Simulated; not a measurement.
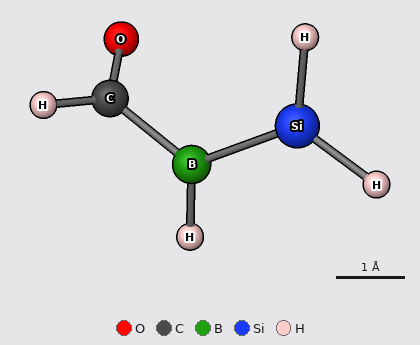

The structure as given in the input (ball-and-stick view, seen at a tilt).

Single-point calculation of CH4BOSi

System: CH4BOSi, multiplicity 2.
Method: wB97M-V/def2-SVP, UKS.

The geometry was optimised with r2SCAN/def2-SVP.

Input file
```yaml
crystal:
  periodic: [false, false, false]
  atoms:
    - {symbol: O, position_ang: [-1.262909, 1.459514, 1.083405]}
    - {symbol: C, position_ang: [-0.067405, 1.419259, 0.836459]}
    - {symbol: B, position_ang: [0.568881, -0.021219, 0.782948]}
    - {symbol: Si, position_ang: [0.232245, -1.185030, -0.718899]}
    - {symbol: H, position_ang: [0.514467, 2.375373, 0.701608]}
    - {symbol: H, position_ang: [1.173636, -0.427022, 1.748207]}
    - {symbol: H, position_ang: [-0.525778, -0.769977, -1.931998]}
    - {symbol: H, position_ang: [0.816064, -2.547898, -0.859330]}
basis:
  gaussian: {orbitals: def2-SVP}
magnetization: {spin_polarized: true, initial_magnetization: 1}
hamiltonian: {xc: {name: wB97M-V}}
```

Hardware: 1 thread of Arm Neoverse V2, 24 GiB of memory available, shared host.

Launch command:
```bash
dft run in.yaml --threads 1 --pin off --max-ram 3480MiB --events-out events.jsonl --progress --plain --runs-dir runs
```

Log
```
Functional definition: wB97M-V
  name "wB97M-V"
  parameter omega = 0.3/bohr
  parameter cx = 0.15
  parameter cx01 = 1.007
  parameter cx10 = 0.259
  parameter css00 = 0.443
  parameter css04 = -1.437
  parameter css10 = -4.535
  parameter css20 = -3.390
  parameter css43 = 4.278
  parameter cos00 = 1.000
  parameter cos10 = 1.358
  parameter cos20 = 2.924
  parameter cos21 = -8.812
  parameter cos60 = -1.390
  parameter cos61 = 9.142
  parameter b = 6.0
  parameter c = 0.01
  gx(w, u) = 1 - cx + cx01*u + cx10*w
  gss(w, u) = css00 + css04*u^4 + css10*w + css20*w^2 + css43*w^4*u^3
  gos(w, u) = cos00 + cos10*w + (cos20 + cos21*u)*w^2 + (cos60 + cos61*u)*w^6
  exchange = spin_sum(e_x_unif_sr(omega)*gx(b97_w, b97_u_x)) + cx*exact_x_sr(omega) + exact_x_lr(omega)
  correlation = spin_sum(e_c_pw_mod_same_spin*gss(b97_w, b97_u_same))
      + integral(e_c_pw_mod_opposite_spin*gos(b97_w_opposite, b97_u_opposite)) + vv10(b, c)
792 factors; integrals over basis functions are off by at most 1.2e-3 eV
250 factors; integrals over basis functions are off by at most 1.1e-5 eV
mean field evaluation 1: about -11689.1294 eV, gradient 2.7e1 eV
mean field evaluation 2: about -11686.7800 eV, gradient 4.0e1 eV
mean field evaluation 4: about -11692.6089 eV, gradient 1.6e0 eV
mean field evaluation 8: about -11692.7227 eV, gradient 2.3e-1 eV
mean field evaluation 16: about -11692.7251 eV, gradient 4.0e-3 eV
mean field -11692.72513702 eV, -429.6997231718 hartree, gradient 7.2e-5 eV, S^2 0.752312; 0 other end points of the search recorded, 0 dependent functions left out
reference -11692.72517559 eV, -429.6997245893 hartree; 19, 18 occupied and 61, 62 virtual orbitals, 792 factors
Total energy: -11692.72517559 eV, -429.6997245893 hartree
```

Results in brief

- outcome: converged
- total energy: −429.699725 hartree
- basis functions: 80
- ⟨S²⟩: 0.752
- SCF solution under orbital rotations: stable
- wall time: 16 s
- peak memory: 0.33 GiB
